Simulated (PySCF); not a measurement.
**C$_{6}$H$_{14}$AlFO: density, localisation and related maps**

```xyz
23

C    -3.0232    0.7552    1.5397
C    -2.2555   -0.2462    1.1535
C    -0.7621   -0.1811    1.1822
F    -0.2906   -1.0084    2.1898
O    -0.2214   -0.6331   -0.0108
Al   -1.2969   -1.3543   -1.4182
C     1.1999   -0.4906   -0.1246
C     1.5966    0.9040   -0.5958
C     3.1037    1.0000   -0.7992
H    -2.6137    1.6984    1.8652
H    -4.0952    0.6729    1.5318
H    -2.6470   -1.2063    0.8423
H    -0.3970    0.8254    1.4440
H    -2.2892   -0.1359   -1.5683
H    -1.8338   -2.6813   -0.7594
H    -0.1337   -1.4753   -2.4686
H     1.6653   -0.7447    0.8329
H     1.4980   -1.2291   -0.8721
H     1.2791    1.6546    0.1321
H     1.0743    1.1007   -1.5353
H     3.3763    1.9997   -1.1259
H     3.4315    0.2898   -1.5536
H     3.6298    0.7856    0.1285
```

Geometry: GFN2-xTB.

Level of theory: PBE0/pcSseg-1, SCF density, gas phase, non-relativistic (PySCF).

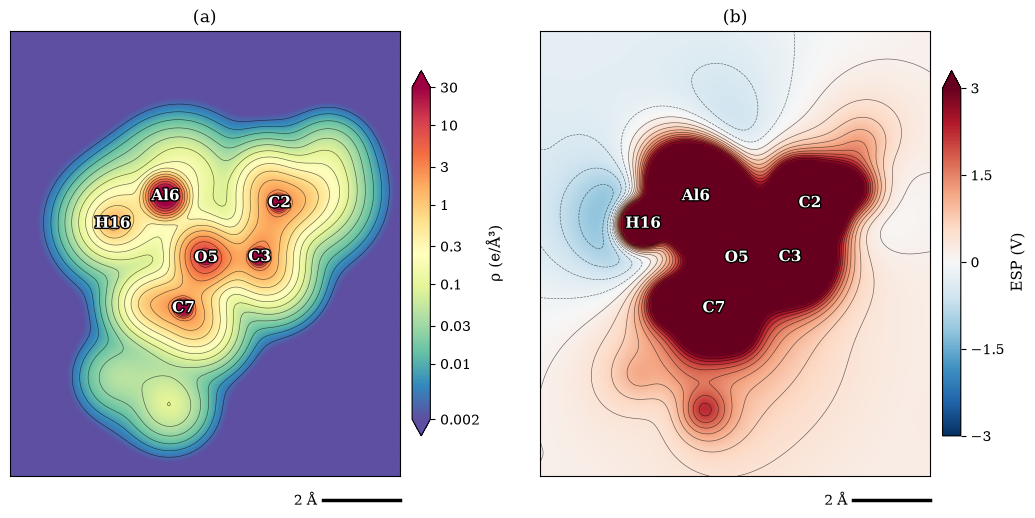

Figure 1. (a) total electron density; (b) molecular electrostatic potential on the plane of atoms C3, O5 and Al6.

Interpret the plot.

The plane passes through C, O, Al and H nuclei.
C–O (1.39 Å): ρ is about 2.2 e/Å³ halfway, with its minimum of 1.9 e/Å³ about 0.5 Å from C.
Al–O (1.91 Å): ρ at the midpoint is about 0.48 e/Å³.
C–O (1.43 Å): ρ at the midpoint is about 1.9 e/Å³, with its minimum of 1.6 e/Å³ about 0.5 Å from C.
C–C (1.50 Å): the density is about 1.8 e/Å³ at the midpoint.
In this plane, outside the dense part of the molecule, the potential is most negative (−1.2 V) near H16.

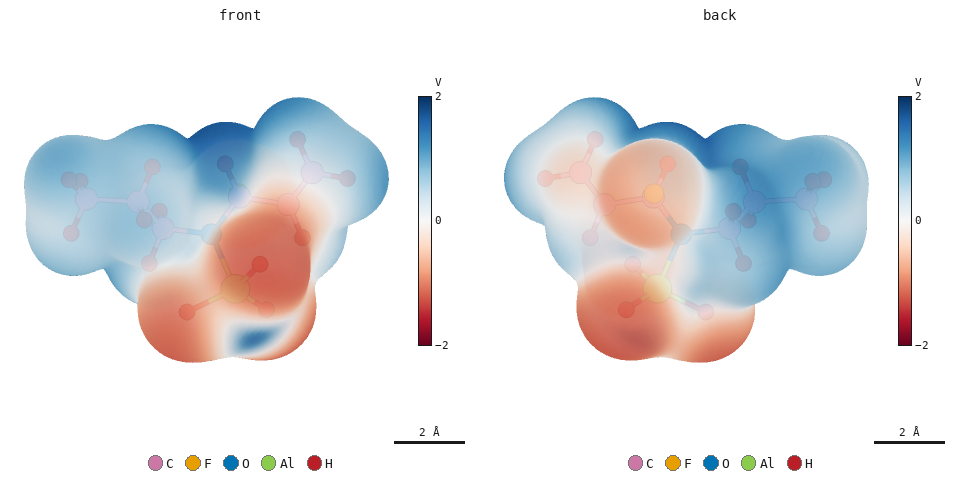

Figure 2. The electrostatic potential painted on the density surface at 0.002 e/bohr³, seen from the front and from behind; the colour scale runs from red (negative) to blue (positive).

Describe the electrostatic potential map.

The most negative region (about −1.2 V) lies over H14 and H15, the most positive (about +1.7 V) over H13.

What dipole moment does the calculation give?

Its dipole moment is 4.63 D.

Run time: the PBE0/pcSseg-1 NMR shielding run behind this (23 atoms in its input) took 1.8 min of wall time on one thread of Arm Neoverse N1, with a peak memory of 1.1 GiB. The host was shared, so the time is rough.
